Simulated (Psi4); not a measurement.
## Run report: SiSbH4F, property calculation

SiSbH4F, SMILES [F][SbH][SiH3], computed with PBE0/def2-TZVPP, RKS, dispersion D4, core potentials def2 (Psi4 1.11).

The geometry was optimised with PBE0/def2-TZVP.

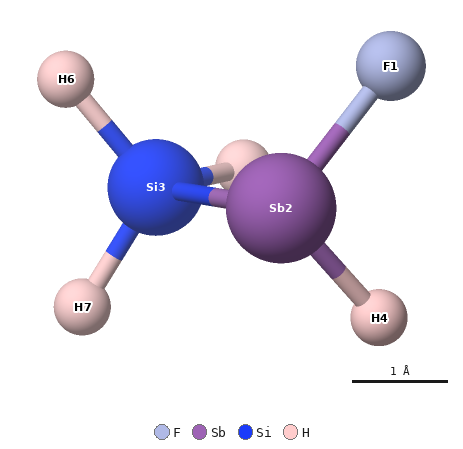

*The structure (ball-and-stick view, seen at a tilt; atoms are numbered from 1 in the order of the input). Sticks mark near contacts.*

Bond lengths as drawn: F–Sb 1.93 Å, H–Sb 1.72 Å, H–Si 1.48 to 1.49 Å and Sb–Si 2.59 Å.

## The input (run.py)
```python
import psi4

psi4.set_memory(3300000000)
psi4.set_num_threads(2)
psi4.set_output_file('psi4.out', False)

with open('fh4sbsi.xyz') as f:
    atoms = ''.join(f.readlines()[2:])
geom = psi4.geometry('0 1\n' + atoms + 'symmetry c1')

psi4.set_options({
    'basis': 'def2-TZVPP',
    'scf_type': 'df',
    'dft_radial_points': 99,
    'dft_spherical_points': 590,
})

E, wfn = psi4.energy("PBE0-D4", molecule=geom, return_wfn=True)
psi4.oeprop(wfn, "DIPOLE", "MULLIKEN_CHARGES", "LOWDIN_CHARGES", "WIBERG_LOWDIN_INDICES", title="PBE0-D4")
print(f'total energy {E:.8f} hartree = {E * 27.211386:.5f} eV')
for k, v in sorted(psi4.core.scalar_variables().items()):
    print(f'{k:45s} {v:18.10f}')
```

## File fh4sbsi.xyz
```
7
FH4SbSi
F     -0.606773    -2.120176     1.030750
Sb    -1.508979    -0.829078    -0.083973
Si     0.436488     0.880101     0.019014
H     -0.860535    -1.449847    -1.548027
H      1.741496     0.204753    -0.189787
H      0.426052     1.566977     1.336214
H      0.209184     1.889153    -1.052026
```

Machine: 2 threads of Intel Xeon @ 2.50GHz (Skylake/Cascade Lake), 189 GiB of memory available, shared host.

Command:
```bash
python run.py
```

## Log
```
Psi4 1.11 release

   => Loading Basis Set <=

    Name: DEF2-TZVPP
    Role: ORBITAL
    Keyword: BASIS

    !!!  WARNING: ECP capability is in beta. Please check occupations closely.  !!!

   => PBE0-D4(BJ,EEQ)ATM: Empirical Dispersion <=

        a1 =       0.400856
        a2 =       5.029288
       alp =      16.000000
        s6 =       1.000000
        s8 =       1.200655
        s9 =       1.000000
        ga =       3.000000
        gc =       2.000000
        wf =       6.000000

         ---------------------------------------------------------
                                   SCF
                              RKS Reference
                        2 Threads,   3147 MiB Core
         ---------------------------------------------------------

  ==> Geometry <==

    Molecular point group: c1
    Full point group: C1

    Geometry (in Angstrom), charge = 0, multiplicity = 1:

       Center              X                  Y                   Z               Mass
    ------------   -----------------  -----------------  -----------------  -----------------
         F            0.441618101180    -1.458972472083     0.981323677925    18.998403162730
         SB          -0.460587898820    -0.167874472083    -0.133399322075   120.903812000000
         SI           1.484879101180     1.541304527917    -0.030412322075    27.976926534650
         H            0.187856101180    -0.788643472083    -1.597453322075     1.007825032230
         H            2.789887101180     0.865956527917    -0.239213322075     1.007825032230
         H            1.474443101180     2.228180527917     1.286787677925     1.007825032230
         H            1.257575101180     2.550356527917    -1.101452322075     1.007825032230

  Running in c1 symmetry.

  Rotational constants: A =      0.24916  B =      0.08864  C =      0.06851 [cm^-1]
  Rotational constants: A =   7469.59413  B =   2657.27094  C =   2053.94562 [MHz]
  Nuclear repulsion =  184.220671891744985

  Charge       = 0
  Multiplicity = 1
  Electrons    = 50
  Nalpha       = 25
  Nbeta        = 25

  ==> Algorithm <==

  SCF Algorithm Type is DF.
  DIIS enabled.
  MOM disabled.
  Fractional occupation disabled.
  Guess Type is SAD.
  Energy threshold   = 1.00e-06
  Density threshold  = 1.00e-06
  Integral threshold = 1.00e-12

  ==> Primary Basis <==

  Basis Set: DEF2-TZVPP
    Blend: DEF2-TZVPP
    Number of shells: 65
    Number of basis functions: 179
    Number of Cartesian functions: 203
    Spherical Harmonics?: true
    Max angular momentum: 3

  Core potential: DEF2-TZVPP
    Number of shells: 4
    Number of ECP primitives: 18
    Number of ECP core electrons: 28
    Max angular momentum: 3

  ==> DFT Potential <==

   => LibXC <=

    Version 7.1.2

   => Composite Functional: PBE0-D4BJEEQATM <=

    PBE0-d4bjeeqatm Hyb-GGA Exchange-Correlation Functional

    Deriv               =              1
    GGA                 =           TRUE
    Meta                =          FALSE

    Exchange Hybrid     =           TRUE
    MP2 Hybrid          =          FALSE

   => Exchange Functionals <=

    0.7500   Perdew, Burke & Ernzerhof

   => Exact (HF) Exchange <=

    0.2500               HF

   => Correlation Functionals <=

    1.0000   Perdew, Burke & Ernzerhof

   => LibXC Density Thresholds  <==

    XC_HYB_GGA_XC_PBEH:  1.00E-15

   => Molecular Quadrature <=

    Radial Scheme          =       TREUTLER
    Pruning Scheme         =           NONE
    Nuclear Scheme         =       TREUTLER

    Blocking Scheme        =         OCTREE
    BS radius alpha        =              1
    Pruning alpha          =              1
    Radial Points          =             99
    Spherical Points       =            590
    Total Points           =         389267
    Total Blocks           =           2842
    Max Points             =            256
    Max Functions          =            171
    Weights Tolerance      =       1.00E-15

   => Loading Basis Set <=

    Name: (DEF2-TZVPP AUX)
    Role: JKFIT
    Keyword: DF_BASIS_SCF

  ==> Integral Setup <==

  DFHelper Memory: AOs need 0.120 GiB; user supplied 0.964 GiB.
  SCF_SUBTYPE=INCORE selected. In-core MEM_DF algorithm will be used.
  Using in-core AOs.

  ==> MemDFJK: Density-Fitted J/K Matrices <==

    J tasked:                   Yes
    K tasked:                   Yes
    wK tasked:                   No
    Memory [MiB]:               986
    Algorithm:                 Core
    Schwarz Cutoff:           1E-12
    Mask sparsity (%):       6.7226
    Fitting Condition:        1E-10

   => Auxiliary Basis Set <=

  Basis Set: (DEF2-TZVPP AUX)
    Blend: DEF2-UNIVERSAL-JKFIT
    Number of shells: 133
    Number of basis functions: 495
    Number of Cartesian functions: 637
    Spherical Harmonics?: true
    Max angular momentum: 5

  Cached 100.0% of DFT collocation blocks in 1.342 [GiB].

  Minimum eigenvalue in the overlap matrix is 2.4023288412E-03.
  Reciprocal condition number of the overlap matrix is 4.5677590130E-04.
    Using symmetric orthogonalization.

  ==> Pre-Iterations <==

  SCF Guess: Superposition of Atomic Densities via on-the-fly atomic UHF (no occupation information).

   -------------------------
    Irrep   Nso     Nmo
   -------------------------
     A        179     179
   -------------------------
    Total     179     179
   -------------------------

  ==> Iterations <==

                           Total Energy        Delta E     RMS |[F,P]|

   @DF-RKS iter SAD:  -629.87423238173301   -6.29874e+02   0.00000e+00
   @DF-RKS iter   1:  -631.56536103674159   -1.69113e+00   4.72910e-03 ADIIS/DIIS
   @DF-RKS iter   2:  -631.54429376343899    2.10673e-02   5.38838e-03 ADIIS/DIIS
   @DF-RKS iter   3:  -631.83270904157007   -2.88415e-01   1.30574e-03 ADIIS/DIIS
   @DF-RKS iter   4:  -631.85026280583713   -1.75538e-02   2.56594e-04 ADIIS/DIIS
   @DF-RKS iter   5:  -631.85083421474633   -5.71409e-04   5.92955e-05 DIIS
   @DF-RKS iter   6:  -631.85087611431788   -4.18996e-05   1.39133e-05 DIIS
   @DF-RKS iter   7:  -631.85087849245895   -2.37814e-06   3.50392e-06 DIIS
   @DF-RKS iter   8:  -631.85087863410899   -1.41650e-07   5.43848e-07 DIIS
  Energy and wave function converged.

  ==> Post-Iterations <==

   Electrons on quadrature grid:
      Ntotal   =   50.0000001538 ; deviation = 1.538e-07

    Orbital Energies [Eh]
    ---------------------

    Doubly Occupied:

       1A    -66.254485     2A    -24.724091     3A     -5.788420
       4A     -5.337252     5A     -4.010590     6A     -4.005379
       7A     -4.001706     8A     -3.671245     9A     -3.670329
      10A     -3.670069    11A     -1.355601    12A     -1.346505
      13A     -1.343605    14A     -1.339833    15A     -1.337912
      16A     -1.151803    17A     -0.610657    18A     -0.540852
      19A     -0.429955    20A     -0.413445    21A     -0.410015
      22A     -0.373888    23A     -0.372121    24A     -0.321103
      25A     -0.269966

    Virtual:

      26A     -0.065003    27A     -0.020751    28A      0.004910
      29A      0.030485    30A      0.044064    31A      0.056777
      32A      0.110223    33A      0.116765    34A      0.140966
      35A      0.146267    36A      0.162603    37A      0.174351
      38A      0.174546    39A      0.185734    40A      0.219151
      41A      0.230086    42A      0.292630    43A      0.304867
      44A      0.318602    45A      0.331944    46A      0.345051
      47A      0.360821    48A      0.367687    49A      0.427872
      50A      0.455653    51A      0.506265    52A      0.538432
      53A      0.541445    54A      0.585433    55A      0.650866
      56A      0.660248    57A      0.676233    58A      0.681212
      59A      0.708401    60A      0.718795    61A      0.737682
      62A      0.759153    63A      0.779256    64A      0.790929
      65A      0.831942    66A      0.849395    67A      0.858873
      68A      0.872980    69A      0.899812    70A      0.943324
      71A      0.961335    72A      0.971878    73A      0.978362
      74A      0.994478    75A      1.046582    76A      1.065678
      77A      1.089484    78A      1.103520    79A      1.144071
      80A      1.163512    81A      1.172962    82A      1.217541
      83A      1.231059    84A      1.254122    85A      1.268674
      86A      1.269986    87A      1.301013    88A      1.333452
      89A      1.362192    90A      1.385338    91A      1.401799
      92A      1.408441    93A      1.432373    94A      1.449613
      95A      1.496306    96A      1.573735    97A      1.626595
      98A      1.639280    99A      1.883885   100A      2.010749
     101A      2.025599   102A      2.144125   103A      2.166290
     104A      2.366298   105A      2.410251   106A      2.462499
     107A      2.496238   108A      2.517993   109A      2.549156
     110A      2.600024   111A      2.614871   112A      2.659679
     113A      2.710191   114A      2.771333   115A      2.781350
     116A      3.145650   117A      3.193715   118A      3.195781
     119A      3.229333   120A      3.242393   121A      3.284201
     122A      3.294388   123A      3.328700   124A      3.334151
     125A      3.353960   126A      3.363938   127A      3.403839
     128A      3.428134   129A      3.462506   130A      3.471570
     131A      3.548090   132A      3.575489   133A      3.605936
     134A      3.660380   135A      3.703159   136A      3.722335
     137A      3.775496   138A      3.780972   139A      3.842338
     140A      3.852522   141A      3.917227   142A      3.924780
     143A      3.936313   144A      3.960634   145A      3.994241
     146A      4.065616   147A      4.109062   148A      4.123307
     149A      4.412139   150A      4.514057   151A      4.524123
     152A      4.527998   153A      4.644614   154A      4.652202
     155A      4.709393   156A      5.233319   157A      5.260235
     158A      6.489935   159A      6.762578   160A      6.773864
     161A      6.916478   162A      6.922732   163A      6.926709
     164A      6.927314   165A      6.936861   166A      6.938548
     167A      6.955310   168A      8.337288   169A      8.354635
     170A      8.484848   171A      8.495001   172A      8.726882
     173A     11.953759   174A     39.242019   175A     39.270337
     176A     39.350486   177A     40.237628   178A     56.956060
     179A    112.966690

    Final Occupation by Irrep:
              A
    DOCC [    25 ]
    NA   [    25 ]
    NB   [    25 ]

  @DF-RKS Final Energy:  -631.85087863410899

   => Energetics <=

    Nuclear Repulsion Energy =            184.2206718917449848
    One-Electron Energy =               -1330.7771886492055273
    Two-Electron Energy =                 554.2167837371434871
    DFT Exchange-Correlation Energy =     -39.5066353045452630
    Empirical Dispersion Energy =          -0.0045103092467492
    VV10 Nonlocal Energy =                  0.0000000000000000
    Total Energy =                       -631.8508786341089944

Computation Completed

Properties will be evaluated at   0.000000,   0.000000,   0.000000 [a0]

Properties computed using the SCF density matrix

 Multipole Moments:

 ------------------------------------------------------------------------------------
     Multipole            Electronic (a.u.)      Nuclear  (a.u.)        Total (a.u.)
 ------------------------------------------------------------------------------------

 L = 1.  Multiply by 2.5417464519 to convert [e a0] to [Debye]
 Dipole X            :        -37.9350358           37.5660736           -0.3689622
 Dipole Y            :        -17.1351346           17.8432635            0.7081288
 Dipole Z            :         -7.4656832            6.9667114           -0.4989718
 Magnitude           :                                                    0.9415691

 ------------------------------------------------------------------------------------

	total time  =         39 seconds =       0.65 minutes

Properties will be evaluated at   0.000000,   0.000000,   0.000000 [a0]

Properties computed using the PBE0-D4 density matrix

 Multipole Moments:

 ------------------------------------------------------------------------------------
     Multipole            Electronic (a.u.)      Nuclear  (a.u.)        Total (a.u.)
 ------------------------------------------------------------------------------------

 L = 1.  Multiply by 2.5417464519 to convert [e a0] to [Debye]
 Dipole X            :        -37.9350358           37.5660736           -0.3689622
 Dipole Y            :        -17.1351346           17.8432635            0.7081288
 Dipole Z            :         -7.4656832            6.9667114           -0.4989718
 Magnitude           :                                                    0.9415691

 ------------------------------------------------------------------------------------
  Mulliken Charges: (a.u.)
   Center  Symbol    Alpha    Beta     Spin     Total
       1     F     4.73632  4.73632  0.00000 -0.47264
       2    SB    11.20126 11.20126  0.00000  0.59747
       3    SI     6.95857  6.95857  0.00000  0.08286
       4     H     0.54904  0.54904  0.00000 -0.09809
       5     H     0.51481  0.51481  0.00000 -0.02962
       6     H     0.51972  0.51972  0.00000 -0.03944
       7     H     0.52027  0.52027  0.00000 -0.04054

   Total alpha = 25.00000, Total beta = 25.00000, Total charge =  0.00000

  Lowdin Charges: (a.u.)
   Center  Symbol    Alpha    Beta     Spin     Total
       1     F     4.65151  4.65151  0.00000 -0.30303
       2    SB    11.26194 11.26194  0.00000  0.47613
       3    SI     6.87239  6.87239  0.00000  0.25521
       4     H     0.56386  0.56386  0.00000 -0.12773
       5     H     0.54928  0.54928  0.00000 -0.09856
       6     H     0.55074  0.55074  0.00000 -0.10148
       7     H     0.55027  0.55027  0.00000 -0.10054

  Total alpha = 25.00000, Total beta = 25.00000, Total charge =  0.00000

  Wiberg Bond Indices using Orthogonal Lowdin Orbitals:

  Irrep: 1 Size: 7 x 7

                 1                   2                   3                   4                   5

    1     0.00000000000000     1.31806021691178     0.05624894084262     0.03041457169606     0.00167366981096
    2     1.31806021691178     0.00000000000000     1.21156854031677     1.07253631106194     0.05958741375792
    3     0.05624894084262     1.21156854031677     0.00000000000000     0.07138010450662     0.98607706555833
    4     0.03041457169606     1.07253631106194     0.07138010450662     0.00000000000000     0.00179440724308
    5     0.00167366981096     0.05958741375792     0.98607706555833     0.00179440724308     0.00000000000000
    6     0.00111878795503     0.05350093268954     0.98877609346663     0.00559262011648     0.03847391316127
    7     0.00492804737059     0.06156921163040     0.98435532927914     0.00111702609371     0.03789663190870

                 6                   7

    1     0.00111878795503     0.00492804737059
    2     0.05350093268954     0.06156921163040
    3     0.98877609346663     0.98435532927914
    4     0.00559262011648     0.00111702609371
    5     0.03847391316127     0.03789663190870
    6     0.00000000000000     0.03867758846793
    7     0.03867758846793     0.00000000000000

  Atomic Valences:

 #  #
 Irrep: 1
      1:    1.412444234587048
      2:    3.776822626368353
      3:    4.298406073970109
      4:    1.182835040717886
      5:    1.125503101440243
      6:    1.126139935856878
      7:    1.128543834750467
```

## Standard output
```
total energy -631.85087863 hartree = -17193.53815 eV
CURRENT ENERGY                                   -631.8508786341
CURRENT REFERENCE ENERGY                         -631.8508786341
DD SOLVATION ENERGY                                 0.0000000000
DFT FUNCTIONAL TOTAL ENERGY                      -631.8463683249
DFT TOTAL ENERGY                                 -631.8508786341
DFT VV10 ENERGY                                     0.0000000000
DFT XC ENERGY                                     -39.5066353045
DISPERSION CORRECTION ENERGY                       -0.0045103092
GRID ELECTRONS ALPHA                               25.0000000769
GRID ELECTRONS BETA                                25.0000000769
GRID ELECTRONS TOTAL                               50.0000001538
NUCLEAR REPULSION ENERGY                          184.2206718917
ONE-ELECTRON ENERGY                             -1330.7771886492
PBE0-D4(BJ,EEQ)ATM DISPERSION CORRECTION ENERGY      -0.0045103092
PCM POLARIZATION ENERGY                             0.0000000000
PE ENERGY                                           0.0000000000
SCF ITERATION ENERGY                             -631.8508786341
SCF ITERATIONS                                      8.0000000000
SCF TOTAL ENERGY                                 -631.8508786341
TWO-ELECTRON ENERGY                               554.2167837371
XC GRID RADIAL POINTS                              99.0000000000
XC GRID SPHERICAL POINTS                          590.0000000000
XC GRID TOTAL POINTS                           389267.0000000000
```

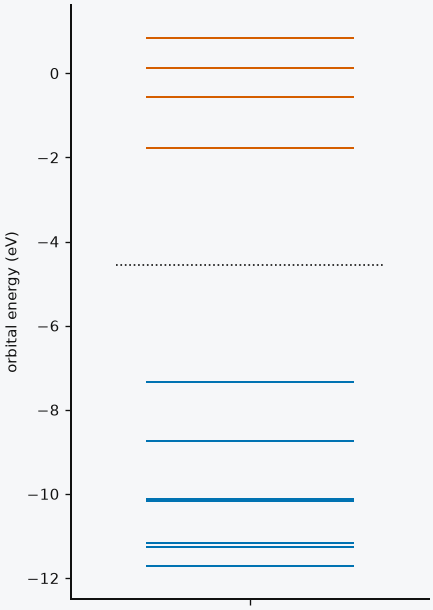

*Orbital energies near the frontier; the dotted line parts filled from empty levels, and levels within 0.02 eV of each other stand side by side.*

Highest filled −7.35 eV, lowest empty −1.77 eV, 5.58 eV apart.

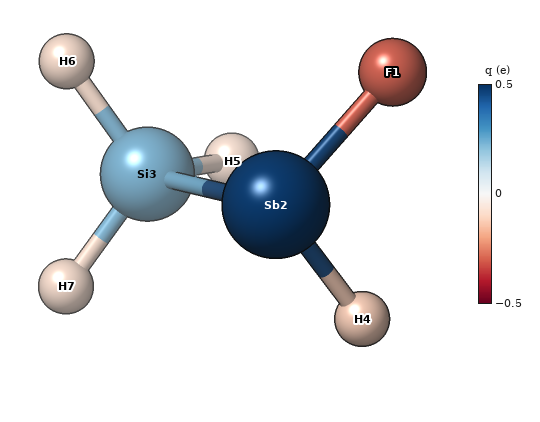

*Löwdin charges, as the colour of each atom (ball-and-stick view, seen at a tilt; atoms are numbered from 1 in the order of the input).*

By element: F −0.30, Sb +0.48, Si +0.26 and H −0.13 to −0.10 e.

## Summary

- outcome: converged
- total energy: −631.850879 hartree
- dispersion energy: −0.004510 hartree
- basis functions: 179
- HOMO: −7.35 eV
- LUMO: −1.77 eV
- dipole moment: 2.39 D
- wall time: 43 s (CPU time 83 s)
- peak memory: 1.7 GiB
